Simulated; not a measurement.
# Cu4Re3: one candidate of a structure search, part 4 of 4

Where does this trial cell of Cu4Re3 go when cell and atoms are let free?

DFT PBE, scalar-relativistic, plane waves, PAW. Earlier steps stand in the parts before.

### Step 5. Full relaxation

The end of the coarse run is made exact in the group found at a tolerance of 0.06 Å and reduced to its primitive cell.

The input, input.yaml:

```yaml
crystal:
  lattice:
    - [4.8806416401, 0.0, 0.0]
    - [0.0, 4.8806416401, 0.0]
    - [0.0, 0.0, 4.8806416401]
  atoms:
    - { symbol: Cu, position: [0.0, 0.0, 0.0] }
    - { symbol: Cu, position: [0.0, 0.5, 0.5] }
    - { symbol: Cu, position: [0.5, 0.0, 0.5] }
    - { symbol: Cu, position: [0.5, 0.5, 0.0] }
    - { symbol: Re, position: [0.5, 0.0, 0.0] }
    - { symbol: Re, position: [0.0, 0.5, 0.0] }
    - { symbol: Re, position: [0.0, 0.0, 0.5] }
basis:
  ecutwfc: 420
kpoints:
  mp_grid: { grid: [8, 8, 8] }
hamiltonian:
  xc: pbe
scf:
  occupations: { method: gaussian, width: 0.1 }
output:
  forces: true
  stress: true
  eigenvalues: true
  write_density: true
  write_potential: true
  elf: true
  volumetric_format: npy
relax:
  adjacent_minimum: "off"
  f_tol: 0.01
  max_steps: 80
  cell: { stress_tol: 0.05 }
```

Started as:

```sh
dft run input.yaml --threads 1 --pin off --max-ram 2560MiB --backend cpu --events-out ev --progress --plain --runs-dir out
```

What it wrote:

```text
Warning: RAYON_NUM_THREADS=1 ignored (pool sized by the plan → 1); use --threads N
Engine: dft, x86_64-unknown-linux-gnu
Pseudopotentials: kind: paw
Pseudopotential: Cu, paw, valence charge 19, recommended cutoff 420 eV (normal), Cu.paw
Pseudopotential: Re, paw, valence charge 15, recommended cutoff 420 eV (normal), Re.paw
Functional definition: PBE
  parameter kappa = 0.804
  parameter beta = 0.06672455060314922
  exchange = pbe_x(kappa = kappa, mu = beta*pi^2/3)
  correlation = pbe_c(beta = beta)
Crystal: 7 atoms, lattice volume = 116.260 Å³
Basis set: ecut = 420 eV, 2301 PW (Γ), exchange–correlation on 72×72×72 points (8 copies of the dense FFT grid, shifted against one another)
Bands: 73, of which v1, the nominal top of the filled ones, is band 61 counted from 1 (60 counted from 0)
Symmetry: 48 space group operations
Space group: Pm-3m (ITA 221), of the structure as read, at distance tolerance 4.9e-5 Å
k-points: 35 of 512
Non-local potential: Cu, projectors of the file, l = 0: 3, l = 1: 2, l = 2: 3, l = 3: 1
Non-local potential: Re, projectors of the file, l = 0: 3, l = 1: 2, l = 2: 2, l = 3: 1
PAW form: soft (Blöchl's): semilocal exchange-correlation on the pseudo side does not see the compensation charge
PAW one-centre angular grid: Cu, 590 points (default); XC on 64 Gauss nodes
PAW one-centre angular grid: Re, 590 points (default); XC on 64 Gauss nodes
Initial density: superposition of atomic densities (neutral atoms: chi_scale 0, normalization atom), corrected by the library's trained network
Initial wavefunctions: pseudopotential atomic-orbital guess
Functional: x = pbe(κ = 0.804, μ = 0.2195149727645171), c = pbe(β = 0.06672455060314922)
SCF iter   1: F=—  HF=-59093.742865 eV  |F-HF|=—  |Δ(HF+E_count)|=         —  Δρ=2.74e-2  dr2=9.28e-1  ethr=1.77e-3  ⟨swp⟩=5.7  Hψ=8325  notcnv=0  defer=27
preconditioner: auto → LDOS  [metal: Δε(μ)=0.021 eV  Ē_g=6.064 eV  σ=0.100 eV  W_gap=0.12  n_scr=32 (ndim 8)  ℏωp=27.8 eV  f_vac=0.044  D(μ)=10.47/eV (n_scr^D=122)  β→1.0]
SCF iter   2: F=—  HF=-59093.642887 eV  |F-HF|=—  |Δ(HF+E_count)|=   1.00e-1  Δρ=1.30e-2  dr2=1.33e-1  ethr=7.67e-4  ⟨swp⟩=2.0  Hψ=3186  notcnv=0  defer=155
SCF iter   3: F=—  HF=-59093.642639 eV  |F-HF|=—  |Δ(HF+E_count)|=   2.47e-4  Δρ=1.06e-2  dr2=1.26e-1  ethr=1.10e-4  ⟨swp⟩=2.0  Hψ=4069  notcnv=0  defer=155
SCF iter   4: F=—  HF=-59093.628121 eV  |F-HF|=—  |Δ(HF+E_count)|=   1.45e-2  Δρ=7.54e-3  dr2=4.90e-2  ethr=1.04e-4  ⟨swp⟩=2.0  Hψ=3568  notcnv=0  defer=155
SCF iter   5: F=—  HF=-59093.623931 eV  |F-HF|=—  |Δ(HF+E_count)|=   4.19e-3  Δρ=3.88e-3  dr2=1.52e-2  ethr=4.05e-5  ⟨swp⟩=1.4  Hψ=2550  notcnv=0  defer=151
SCF iter   6: F=—  HF=-59093.623435 eV  |F-HF|=—  |Δ(HF+E_count)|=   4.96e-4  Δρ=2.50e-3  dr2=5.55e-3  ethr=1.26e-5  ⟨swp⟩=2.0  Hψ=2950  notcnv=0  defer=147
SCF iter   7: F=—  HF=-59093.622902 eV  |F-HF|=—  |Δ(HF+E_count)|=   5.33e-4  Δρ=9.99e-4  dr2=1.07e-3  ethr=4.59e-6  ⟨swp⟩=1.9  Hψ=2914  notcnv=0  defer=147
SCF iter   8: F=—  HF=-59093.622863 eV  |F-HF|=—  |Δ(HF+E_count)|=   3.88e-5  Δρ=2.94e-4  dr2=7.81e-5  ethr=8.88e-7  ⟨swp⟩=1.7  Hψ=2569  notcnv=0  defer=147
SCF iter   9: F=—  HF=-59093.622868 eV  |F-HF|=—  |Δ(HF+E_count)|=   4.73e-6  Δρ=9.47e-5  dr2=9.65e-6  ethr=6.46e-8  ⟨swp⟩=2.2  Hψ=3180  notcnv=0  defer=143
SCF iter  10: F=—  HF=-59093.622868 eV  |F-HF|=—  |Δ(HF+E_count)|=   2.87e-7  Δρ=1.31e-5  dr2=1.74e-7  ethr=7.98e-9  ⟨swp⟩=1.9  Hψ=2981  notcnv=0  defer=143
SCF iter  11: F=-59093.622867 eV  HF=-59093.622868 eV  |F-HF|=7.21e-8  |Δ(HF+E_count)|=   2.08e-8  Δρ=8.33e-6  dr2=6.80e-8  ethr=8.26e-11  ⟨swp⟩=13.1  Hψ=16527  notcnv=0
SCF 1 converged in 11 iterations: F = -59093.622867 eV  dr2 = 6.80e-8
relax step   1: F+E_penalty+E_count = -59093.62286748 eV  Δ(F+E_penalty+E_count) = +0.000e0 eV  max|allowed force component| = 7.393e-29 eV/Å  Δτ_max = 0.0000 Å  P = +0.599 GPa  Ω = 116.260 Å³  (11 SCF iters, dr2 threshold 1.00e-7 eV, accepted)
Crystal: 7 atoms, lattice volume = 116.769 Å³
Initial density: handed on by an earlier stage of this run
Initial wavefunctions: those handed on with the density
iter 1 solved again at ethr=4.14e-6 eV; its pass at ethr=3.10e-3 eV (dr2=5.01e-3 eV) is discarded
SCF iter   1: F=—  HF=-59093.623901 eV  |F-HF|=—  |Δ(HF+E_count)|=         —  Δρ=2.26e-3  dr2=4.92e-3  ethr=4.14e-6  ⟨swp⟩=1.8  Hψ=8501  notcnv=0
preconditioner: auto → LDOS  [metal: Δε(μ)=0.009 eV  Ē_g=5.920 eV  σ=0.100 eV  W_gap=0.05  n_scr=32 (ndim 8)  ℏωp=27.7 eV  f_vac=0.044  D(μ)=12.93/eV (n_scr^D=178)  β→1.0]
SCF iter   2: F=—  HF=-59093.623654 eV  |F-HF|=—  |Δ(HF+E_count)|=   2.46e-4  Δρ=1.32e-3  dr2=1.29e-3  ethr=4.07e-6  ⟨swp⟩=2.0  Hψ=3367  notcnv=0
SCF iter   3: F=—  HF=-59093.623406 eV  |F-HF|=—  |Δ(HF+E_count)|=   2.48e-4  Δρ=7.16e-4  dr2=6.76e-4  ethr=1.06e-6  ⟨swp⟩=2.0  Hψ=3563  notcnv=0
SCF iter   4: F=—  HF=-59093.623359 eV  |F-HF|=—  |Δ(HF+E_count)|=   4.72e-5  Δρ=3.53e-4  dr2=1.19e-4  ethr=5.59e-7  ⟨swp⟩=1.0  Hψ=2556  notcnv=0
SCF iter   5: F=—  HF=-59093.623352 eV  |F-HF|=—  |Δ(HF+E_count)|=   7.14e-6  Δρ=1.30e-4  dr2=1.92e-5  ethr=9.86e-8  ⟨swp⟩=1.7  Hψ=2651  notcnv=0
SCF iter   6: F=—  HF=-59093.623354 eV  |F-HF|=—  |Δ(HF+E_count)|=   2.03e-6  Δρ=1.77e-4  dr2=2.80e-5  ethr=1.58e-8  ⟨swp⟩=2.0  Hψ=3057  notcnv=0
SCF iter   7: F=—  HF=-59093.623352 eV  |F-HF|=—  |Δ(HF+E_count)|=   2.28e-6  Δρ=8.46e-5  dr2=7.39e-6  ethr=1.58e-8  ⟨swp⟩=1.6  Hψ=2656  notcnv=0
SCF iter   8: F=-59093.623351 eV  HF=-59093.623351 eV  |F-HF|=3.97e-7  |Δ(HF+E_count)|=   4.58e-7  Δρ=2.05e-5  dr2=4.38e-7  ethr=5.79e-10  ⟨swp⟩=7.8  Hψ=16906  notcnv=0
the search or the solves at the SCF's close seem to have found levels that the self-consistency loop had missed (the run counts 1). By its estimate they hold under 1e-12 electrons; where the run keeps them, the occupations were computed again with them
SCF 2 converged in 8 iterations: F = -59093.623351 eV  dr2 = 4.38e-7
relax step   2: F+E_penalty+E_count = -59093.62335086 eV  Δ(F+E_penalty+E_count) = -4.834e-4 eV  max|allowed force component| = 2.532e-29 eV/Å  Δτ_max = 0.0000 Å  P = -0.088 GPa  Ω = 116.769 Å³  energy of the carried Pulay correction = -3.237e-4 eV  (8 SCF iters, dr2 threshold 7.00e-7 eV, accepted)
Crystal: 7 atoms, lattice volume = 116.703 Å³
iter 1 solved again at ethr=7.32e-8 eV; its pass at ethr=3.10e-3 eV (dr2=8.86e-5 eV) is discarded
SCF iter   1: F=—  HF=-59093.623419 eV  |F-HF|=—  |Δ(HF+E_count)|=         —  Δρ=3.02e-4  dr2=8.81e-5  ethr=7.32e-8  ⟨swp⟩=1.6  Hψ=7544  notcnv=0
preconditioner: auto → LDOS  [metal: Δε(μ)=0.010 eV  Ē_g=5.911 eV  σ=0.100 eV  W_gap=0.05  n_scr=32 (ndim 8)  ℏωp=27.7 eV  f_vac=0.044  D(μ)=12.96/eV (n_scr^D=178)  β→1.0]
SCF iter   2: F=—  HF=-59093.623427 eV  |F-HF|=—  |Δ(HF+E_count)|=   8.06e-6  Δρ=1.72e-4  dr2=2.19e-5  ethr=7.28e-8  ⟨swp⟩=2.0  Hψ=3320  notcnv=0
SCF iter   3: F=—  HF=-59093.623416 eV  |F-HF|=—  |Δ(HF+E_count)|=   1.07e-5  Δρ=1.98e-4  dr2=3.28e-5  ethr=1.81e-8  ⟨swp⟩=2.0  Hψ=4651  notcnv=0
SCF iter   4: F=—  HF=-59093.623416 eV  |F-HF|=—  |Δ(HF+E_count)|=   2.17e-7  Δρ=5.84e-5  dr2=2.92e-6  ethr=1.81e-8  ⟨swp⟩=2.0  Hψ=2882  notcnv=0
SCF iter   5: F=—  HF=-59093.623411 eV  |F-HF|=—  |Δ(HF+E_count)|=   5.24e-6  Δρ=1.44e-5  dr2=2.45e-7  ethr=2.41e-9  ⟨swp⟩=1.4  Hψ=2606  notcnv=0
SCF iter   6: F=—  HF=-59093.623411 eV  |F-HF|=—  |Δ(HF+E_count)|=   3.74e-8  Δρ=2.01e-5  dr2=3.65e-7  ethr=2.03e-10  ⟨swp⟩=2.0  Hψ=2970  notcnv=0
SCF iter   7: F=—  HF=-59093.623411 eV  |F-HF|=—  |Δ(HF+E_count)|=   2.12e-8  Δρ=1.24e-5  dr2=1.43e-7  ethr=2.03e-10  ⟨swp⟩=1.0  Hψ=2555  notcnv=0
SCF iter   8: F=-59093.623411 eV  HF=-59093.623411 eV  |F-HF|=4.60e-9  |Δ(HF+E_count)|=   1.39e-8  Δρ=2.24e-6  dr2=5.35e-9  ethr=1.61e-11  ⟨swp⟩=6.4  Hψ=14495  notcnv=0
SCF 3 converged in 8 iterations: F = -59093.623411 eV  dr2 = 5.35e-9
relax step   3: F+E_penalty+E_count = -59093.62341096 eV  Δ(F+E_penalty+E_count) = -6.010e-5 eV  max|allowed force component| = 8.986e-29 eV/Å  Δτ_max = 0.0000 Å  P = -0.000 GPa  Ω = 116.703 Å³  energy of the carried Pulay correction = -2.820e-4 eV  (8 SCF iters, dr2 threshold 1.95e-8 eV, accepted)
Initial wavefunctions: pseudopotential atomic-orbital guess (no wavefunctions were taken with the density)
iter 1 solved again at ethr=7.72e-8 eV; its pass at ethr=3.10e-3 eV (dr2=9.34e-5 eV) is discarded
SCF iter   1: F=—  HF=-59093.623720 eV  |F-HF|=—  |Δ(HF+E_count)|=         —  Δρ=1.36e-5  dr2=3.34e-8  ethr=7.72e-8  ⟨swp⟩=3.9  Hψ=15529  notcnv=0
preconditioner: auto → LDOS  [metal: Δε(μ)=0.010 eV  Ē_g=5.913 eV  σ=0.100 eV  W_gap=0.05  n_scr=32 (ndim 8)  ℏωp=27.7 eV  f_vac=0.044  D(μ)=12.96/eV (n_scr^D=178)  β→1.0]
SCF iter   2: F=—  HF=-59093.623729 eV  |F-HF|=—  |Δ(HF+E_count)|=   9.71e-6  Δρ=1.59e-5  dr2=2.02e-7  ethr=2.76e-11  ⟨swp⟩=3.0  Hψ=5602  notcnv=0
SCF iter   3: F=—  HF=-59093.623729 eV  |F-HF|=—  |Δ(HF+E_count)|=   2.37e-8  Δρ=3.44e-6  dr2=1.82e-8  ethr=2.76e-11  ⟨swp⟩=2.0  Hψ=4649  notcnv=0
SCF iter   4: F=—  HF=-59093.623729 eV  |F-HF|=—  |Δ(HF+E_count)|=   5.66e-9  Δρ=9.15e-6  dr2=6.56e-8  ethr=1.51e-11  ⟨swp⟩=2.0  Hψ=4651  notcnv=0  recentre
SCF iter   5: F=—  HF=-59093.623729 eV  |F-HF|=—  |Δ(HF+E_count)|=   8.66e-9  Δρ=2.36e-6  dr2=4.44e-9  ethr=1.51e-11  ⟨swp⟩=2.0  Hψ=3571  notcnv=0
SCF iter   6: F=—  HF=-59093.623729 eV  |F-HF|=—  |Δ(HF+E_count)|=  4.22e-10  Δρ=7.82e-7  dr2=5.21e-10  ethr=3.67e-12  ⟨swp⟩=2.0  Hψ=2915  notcnv=0
SCF iter   7: F=—  HF=-59093.623729 eV  |F-HF|=—  |Δ(HF+E_count)|=  5.82e-11  Δρ=6.64e-7  dr2=4.34e-10  ethr=1.00e-12  ⟨swp⟩=1.0  Hψ=2555  notcnv=0
SCF iter   8: F=—  HF=-59093.623729 eV  |F-HF|=—  |Δ(HF+E_count)|=  7.28e-12  Δρ=4.34e-7  dr2=1.86e-10  ethr=1.00e-12  ⟨swp⟩=1.0  Hψ=2555  notcnv=0
SCF iter   9: F=-59093.623729 eV  HF=-59093.623729 eV  |F-HF|=0.00e0  |Δ(HF+E_count)|=  7.28e-12  Δρ=8.49e-8  dr2=6.52e-12  ethr=1.00e-12  ⟨swp⟩=4.4  Hψ=10624  notcnv=0
SCF 4 converged in 9 iterations: F = -59093.623729 eV  dr2 = 6.52e-12
relax step   4: F+E_penalty+E_count = -59093.62372931 eV  Δ(F+E_penalty+E_count) = -3.184e-4 eV  max|allowed force component| = 2.307e-28 eV/Å  Δτ_max = 0.0000 Å  P = -0.002 GPa  Ω = 116.703 Å³  stress off target by 1.92e-3 GPa  SCF on the basis re-selected at this cell (its energy is not comparable with the rows above)  (9 SCF iters)
basis re-selected at this cell: Δ(F+E_penalty+E_count) = -3.184e-4 eV, ΔP = -0.002 GPa vs the last step (what re-selecting the basis moved, of the pressure what is left beyond the Pulay correction that the steps carried, after the strain that the cell walked since its last selection, with what the two solves' SCF thresholds leave and, on support functions, any second-order correction that the steps lacked; it is no measure of the basis error at this ecutwfc). This SCF's stress stands 1.92e-3 GPa from its target on what of the cell is left free (relax.cell.stress_tol is 5.00e-2 GPa) and its largest allowed force component is 2.31e-28 eV/Å (relax.f_tol is 1.00e-2 eV/Å): within both
SCF converged after 9 iterations
Free energy (F): -59093.623729 eV
Harris-Foulkes:  -59093.623729 eV  (|F-HF|=0.00e0)
Internal energy: -59093.558943 eV  (E = F + TS)
E sigma→0 (E₀):  -59093.591336 eV
Entropy (-TS):   -0.064786 eV (-9.255 meV/atom)
Fermi energy:    14.745471 eV
--- Per-component energies (eV) ---
  E_band       = -2221.749922
  E_kinetic    = 2801.498499
  E_local      = -22719.388237  (includes V_loc(G=0)·N_el)
  E_nonlocal   = 1688.875466
  E_hartree    = 9781.399648
  E_xc         = -1560.447523
  E_vxc        = -1361.918034  (∫ρ·V_xc dr)
  E_paw        = -32605.695079  (= ΣΔE_a)
  E_vpaw       = -2193.617666  (= ΣTr[D̂ρ^β])
  E_aug_tail   = 0.000870  (compensation charges beyond the density's cutoff)
  E_ewald      = -16479.802587
  E_smearing   = -0.064786  (= −TS)
  E_closure    = 0.000000  (closes the sum)
  Σ components = -59093.623729   (vs F -59093.623729, Δ=0.00e0)
--- Forces (eV/Å), atoms counted from 1 ---
  atom   1  Cu     0.00000000    -0.00000000    -0.00000000
  atom   2  Cu     0.00000000    -0.00000000     0.00000000
  atom   3  Cu     0.00000000     0.00000000     0.00000000
  atom   4  Cu    -0.00000000     0.00000000     0.00000000
  atom   5  Re     0.00000000     0.00000000     0.00000000
  atom   6  Re     0.00000000     0.00000000    -0.00000000
  atom   7  Re     0.00000000     0.00000000     0.00000000
  max |Σ_I F_I| component: 2.67e-28 eV/Å
--- Stress (GPa, compression-positive) ---
       -0.001919       0.000000      -0.000000
        0.000000      -0.001919      -0.000000
       -0.000000      -0.000000      -0.001919
  P = ⅓ Tr σ = -0.0019 GPa (-0.019 kbar)
--- Band table (eV; the first three rows and the last of 35) ---
  k-point 0: bands = ["-98.3535", "-97.9576", "-97.9576", "-97.9576", "-65.2173", "-65.2131", "-65.2131", "-55.7097", "-55.7097", "-55.7097", "-55.4280", "-55.4280", "-55.4280", "-55.4279", "-55.4279", "-55.4279", "-55.0965", "-55.0965", "-55.0965", "-27.1194", "-27.1194", "-27.1194", "-27.0948", "-27.0948", "-27.0948", "-27.0231", "-27.0231", "-27.0231", "6.6439", "9.7061", "9.7061", "9.7061", "9.7207", "9.7207", "10.0456", "10.2356", "10.2356", "10.5438", "10.7289", "10.7289", "11.1861", "11.1861", "11.1861", "11.8637", "11.9743", "11.9743", "11.9743", "12.3587", "12.3587", "12.3587", "13.1616", "13.1616", "14.3871", "14.3871", "14.3871", "14.8276", "14.8276", "14.8276", "15.4523", "15.4523", "15.4523", "15.9785", "15.9785", "15.9785", "16.8743", "16.8743", "17.1132", "19.3959", "19.3959", "19.8927", "19.8927", "19.8927", "20.3875"]
  k-point 1: bands = ["-98.3535", "-97.9576", "-97.9575", "-97.9575", "-65.2172", "-65.2133", "-65.2131", "-55.7097", "-55.7097", "-55.7095", "-55.4280", "-55.4280", "-55.4279", "-55.4279", "-55.4279", "-55.4277", "-55.0965", "-55.0965", "-55.0965", "-27.1184", "-27.1182", "-27.1182", "-27.0957", "-27.0952", "-27.0952", "-27.0261", "-27.0241", "-27.0241", "6.7608", "9.7020", "9.7251", "9.7812", "9.7812", "9.8112", "10.1027", "10.2705", "10.2789", "10.5857", "10.7144", "10.7989", "11.1646", "11.2278", "11.2278", "11.8789", "11.9174", "11.9174", "11.9745", "12.3154", "12.3154", "12.3596", "13.0393", "13.1609", "14.1000", "14.2378", "14.2378", "14.7623", "14.7623", "14.8308", "15.4005", "15.4005", "15.4325", "15.9770", "16.1618", "16.1618", "16.4551", "16.6061", "16.9232", "19.2502", "19.4477", "19.8844", "19.8844", "20.0454", "20.5729"]
  k-point 2: bands = ["-98.3535", "-97.9576", "-97.9576", "-97.9575", "-65.2169", "-65.2138", "-65.2132", "-55.7097", "-55.7097", "-55.7092", "-55.4280", "-55.4280", "-55.4279", "-55.4279", "-55.4276", "-55.4275", "-55.0965", "-55.0965", "-55.0965", "-27.1158", "-27.1149", "-27.1149", "-27.0982", "-27.0963", "-27.0963", "-27.0338", "-27.0264", "-27.0264", "7.0898", "9.5406", "9.7736", "9.9889", "9.9995", "9.9995", "10.2077", "10.3473", "10.4256", "10.6743", "10.8446", "11.1034", "11.1100", "11.3355", "11.3355", "11.7090", "11.7090", "11.9219", "11.9749", "12.2208", "12.2208", "12.3616", "12.6524", "13.1608", "13.5831", "14.0446", "14.0446", "14.5819", "14.5819", "14.8392", "15.1687", "15.1687", "15.3847", "15.4609", "15.5375", "15.9733", "16.6520", "16.6520", "16.9054", "19.1176", "19.3264", "19.6825", "19.6825", "20.1870", "21.1951"]
  k-point 34: bands = ["-98.3534", "-97.9576", "-97.9576", "-97.9576", "-65.2153", "-65.2153", "-65.2153", "-55.7088", "-55.7088", "-55.7088", "-55.4271", "-55.4271", "-55.4271", "-55.4271", "-55.4271", "-55.4271", "-55.0975", "-55.0960", "-55.0960", "-27.1367", "-27.1367", "-27.1367", "-27.1073", "-27.0759", "-27.0759", "-27.0759", "-27.0152", "-27.0152", "10.2051", "10.2051", "10.2051", "10.6577", "10.9359", "10.9359", "10.9359", "11.3589", "11.3589", "11.4405", "11.6130", "11.6130", "11.6130", "11.8557", "11.8557", "11.8557", "11.8969", "11.8969", "12.2010", "12.2010", "12.2010", "12.2085", "12.2085", "12.2085", "12.6476", "12.6476", "12.6476", "13.2441", "13.2623", "13.2623", "13.2623", "13.9038", "13.9038", "13.9038", "14.5634", "14.5634", "15.4356", "15.4356", "15.4356", "16.6101", "16.6101", "16.6101", "19.0774", "26.1583", "26.3327"]
--- Relaxed structure (3 steps of the walk, 3 accepted, 1 SCFs on fresh bases) ---
  F+E_penalty+E_count = -59093.62372931 eV   max|allowed force component| = 2.307e-28 eV/Å   (the final SCF, on the basis selected at the relaxed cell)
  cell:  # Å, volume = 116.7033 Å³
    - [4.886835090506869, -1.740081191466273e-54, -3.209883240645393e-35]
    - [-1.0271626370065257e-33, 4.886835090506869, 0.0]
    - [-3.209883240645393e-35, 0.0, 4.886835090506869]
  atoms:
    - { symbol: Cu, position: [-2.3901328742774233e-37, 1.009269160953369e-38, 4.128828378425906e-39] }
    - { symbol: Cu, position: [-7.523642831716905e-38, 0.49999999999999994, 0.49999999999999994] }
    - { symbol: Cu, position: [0.49999999999999994, 3.2571868355626863e-38, 0.49999999999999994] }
    - { symbol: Cu, position: [0.49999999999999994, 0.49999999999999994, 7.340139348562536e-39] }
    - { symbol: Re, position: [0.49999999999999994, -5.963863205259018e-39, -2.2937935439023266e-39] }
    - { symbol: Re, position: [8.211780895035407e-38, 0.49999999999999994, -1.192772643935757e-38] }
    - { symbol: Re, position: [9.817436377412323e-38, -4.1288283830402325e-38, 0.49999999999999994] }
```

It took 65 s on 1 thread of Intel Xeon Platinum 8488C (Sapphire Rapids), shared host; peak memory 0.6 GiB.

Relaxation path:

```csv
step,E - E(step 1) (eV/cell),largest force component (eV/Å),pressure (GPa),volume (Å³)
1,0.0000,0.0000,0.60,116.26
2,-0.0005,0.0000,-0.09,116.77
3,-0.0005,0.0000,0.00,116.70
4,-0.0009,0.0000,0.00,116.70
```

Step 1 is the start. Step 4 repeats the geometry before it on a plane-wave basis chosen anew for that cell, so its energy need not be comparable with the rows above.

|  | before | after | change |
| --- | --- | --- | --- |
| a (Å) | 4.881 | 4.887 | +0.1 % |
| b (Å) | 4.881 | 4.887 | +0.1 % |
| c (Å) | 4.881 | 4.887 | +0.1 % |
| volume (Å³/atom) | 16.61 | 16.67 | +0.4 % |
| shortest distance (Å) | 2.440 | 2.443 | +0.1 % |
| space group (0.01 Å) | Pm-3m | Pm-3m | same |

The run keeps the 48 symmetry operations of the start, so it could not have lowered the symmetry.

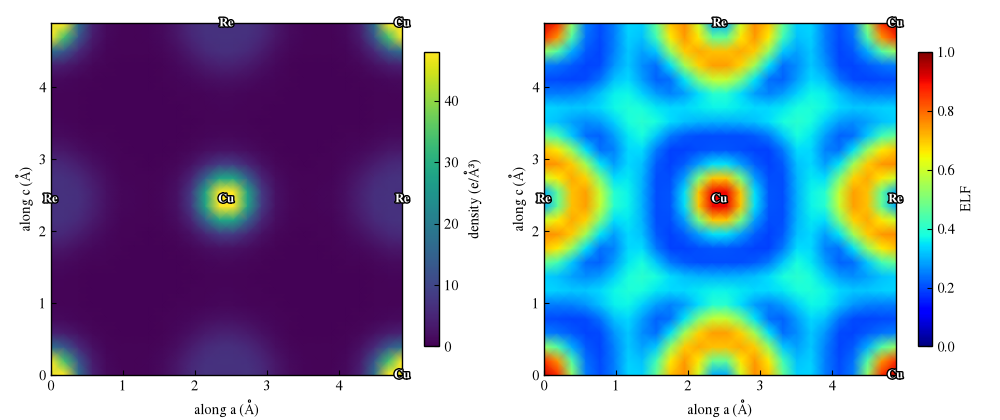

Density (left) and ELF (right) in a lattice plane of the grid's cell (edges 4.89 and 4.89 Å, at 0.000 of the third edge), which holds Cu and Re. Only atoms in the plane are labelled; the density scale stops at 47.94 e/Å³. Both are smooth fields of the valence electrons: close to the nuclei they are not physical.

### Step 6. Results

What follows sums up all 4 parts. Changes of volume or cell count from the first structure of part 1.

| quantity | value |
| --- | --- |
| symmetry at the end (tolerance 0.05 Å) | space group Pm-3m (No. 221) |
| conventional cell | a = 4.887 Å, b = 4.887 Å, c = 4.887 Å, α = 90.00°, β = 90.00°, γ = 90.00° |
| volume | 16.67 Å³/atom |
| energy over the elements | +1.62 eV/atom |
| gap on the mesh | none (metal) |

**Reading.** The space group Pm-3m (No. 221) is kept, and the volume per atom grows by 18.5 % from the first guess. With a positive formation energy it can't be a ground state. No finished test with a distortion of lower symmetry is shown, so the end may be a saddle point. Spin-orbit coupling is left out for Re. Other magnetic orders were not searched.
